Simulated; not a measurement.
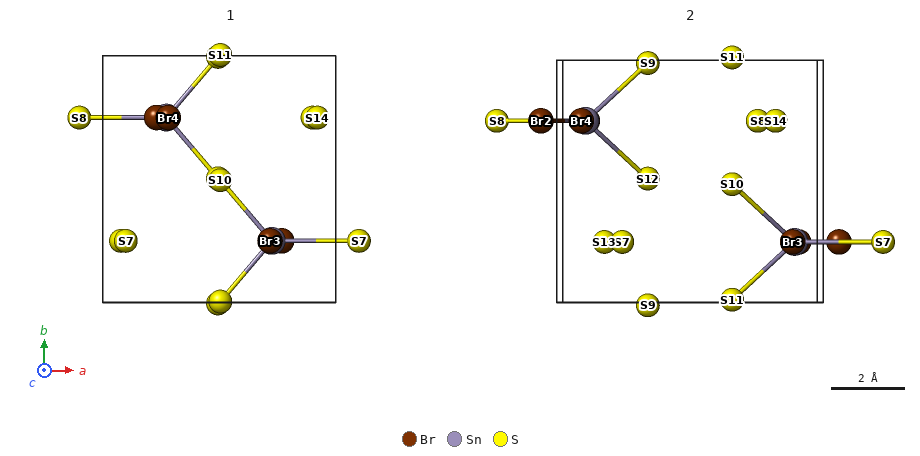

Two geometries of crystalline SnS₄Br₂ (a generated structure, set up in P2_1/m), drawn at one scale. One is the start of a relaxation, the other its converged end. Style: ball-and-stick. Shown: the cell of the calculation, along the c axis.

Level of theory: DFT, PAW plane waves, PBE. Set-up: plane-wave cutoff 420 eV; k-point mesh 4 × 4 × 4; occupations cold; smearing width 0.0316 eV; no spin polarisation; cell and atoms relaxed; at most 80 steps.

> Which one is relaxed?

Structure 2 is the relaxed one. The start is a swapped structure. After 36 accepted moves (41 points after the start) the energy has fallen by 24.071 eV per cell of the calculation. Largest force component: 14 eV/Å at the start, 0.0034 eV/Å at the end. Pressure: 22.72 GPa at the start and 0.00 GPa at the end. The line search rejected the trial steps at points 28, 33, 36 of the run, counted from 0. The SCF was repeated twice at an unchanged geometry on a basis and grid sized afresh for the cell, which shifted the energy by 90.2 meV per cell of the calculation at most. The largest moves relative to the cell, 2.31 Å, are those of Br atoms. By element the largest moves are Br 2.31 Å, S 1.40 Å, Sn 1.37 Å. The drawn cell changes as follows: a 6.761 → 7.711 Å (+14.1 %), b 6.792 → 6.672 Å (−1.8 %), c 8.307 → 10.518 Å (+26.6 %), β 108.2° → 112.2°; the volume changes by +38.3 %. Among the contacts that change: Br–S 3.090 → 5.245 Å, Br–Sn 2.114 → 4.266 Å, S–S 3.642 → 2.066 Å, Br–S 3.149 → 4.588 Å. New near contacts form: Br–S (3.00 → 2.21 Å), Br–S (3.03 → 2.28 Å), S–S (3.64 → 2.07 Å). Near contacts open: Br–Sn (2.11 → 4.27 Å). Among the angles between lasting bonds that change: Br–Sn–S 94.1° → 132.2°, S–Sn–S 99.3° → 74.7°, S–Sn–S 130.2° → 110.4°. The space group stays P2_1/m (No. 11).

Time and hardware: the run behind this (14 atoms in its input) took 27 min of wall time on 2 threads of Arm Neoverse V1, with a peak memory of 1.2 GiB. The command was `dft run input.yaml --threads 2 --pin off --max-ram 2560MiB --backend cpu --events-out ev --progress --plain --runs-dir out`. The host was shared, so the time is rough. The program was a development build.
